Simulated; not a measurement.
The input:

```
crystal:
  lattice:
    - [2.5893360021, 0.0, 0.0]
    - [-1.294668001, 2.2424307567, 0.0]
    - [0.0, 0.0, 4.0815825511]
  atoms:
    - { symbol: Ni, position: [0.3333333333, 0.6666666667, 0.75], spin: 1.12 }
    - { symbol: Ni, position: [0.6666666667, 0.3333333333, 0.25], spin: 1.12 }
basis:
  ecutwfc: 600
  ecutrho_ratio: 5
kpoints:
  mp_grid: { grid: [10, 10, 6] }
  band_path:
    path:
      - [[0.0, 0.0, 0.0], [0.5, 0.0, 0.0], [0.33333333, 0.33333333, 0.0], [0.0, 0.0, 0.0], [0.0, 0.0, 0.5], [0.5, 0.0, 0.5], [0.33333333, 0.33333333, 0.5], [0.0, 0.0, 0.5]]
      - [[0.5, 0.0, 0.5], [0.5, 0.0, 0.0]]
      - [[0.33333333, 0.33333333, 0.5], [0.33333333, 0.33333333, 0.0]]
    npoints: 4
hamiltonian:
  xc: hse06
scf:
  occupations: { method: gaussian, width: 0.05 }
  n_extra_bands: 10
output:
  forces: true
  stress: true
  eigenvalues: true
  populations: true
  dos: { projected: true, de: 0.02 }
  bader: false
magnetization:
  spin_polarized: true
checkpoint:
  read: start.run
  write: ck
  compress: false
  write_wavefunctions: false
  write_every: 100000
```

What does the calculation give for the electronic structure?

It is a metal. The density of states at the Fermi level is about 0.75 per eV and cell (mean within 0.25 eV), or 0.37 per atom. By projected weight, the states within 0.3 eV of the Fermi level are Ni 3d (70 %) and Ni 4s (30 %); the projections cover about 85 % of the total there. At the Fermi level spin up gives about 0.26 and spin down about 0.49 states per eV, a polarisation (up − down)/(up + down) of about −0.3. The two spin channels differ: the cell has a net moment of 2.0 μB, with spin up in the majority.

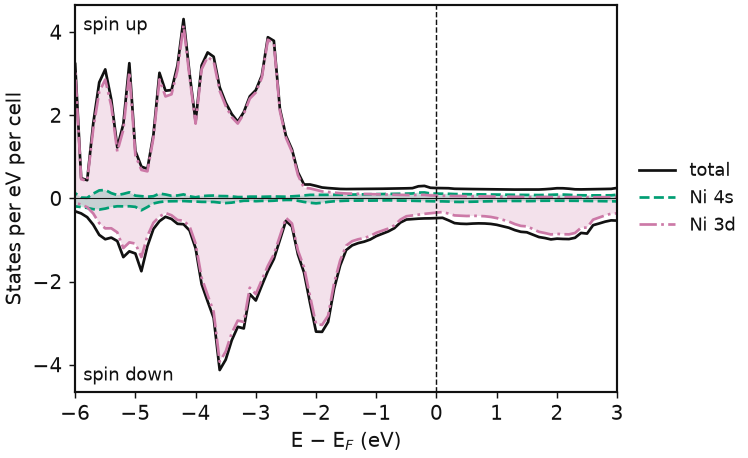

Density of states. Energies are counted from the Fermi level. The partial curves are projected on Löwdin-orthogonalised atomic shells. Spin-down states are drawn negative.

Cost: the HSE06 single point behind this (2 atoms in its input) took 7.5 min of wall time on 4 threads (processor not recorded). The program was a development build.
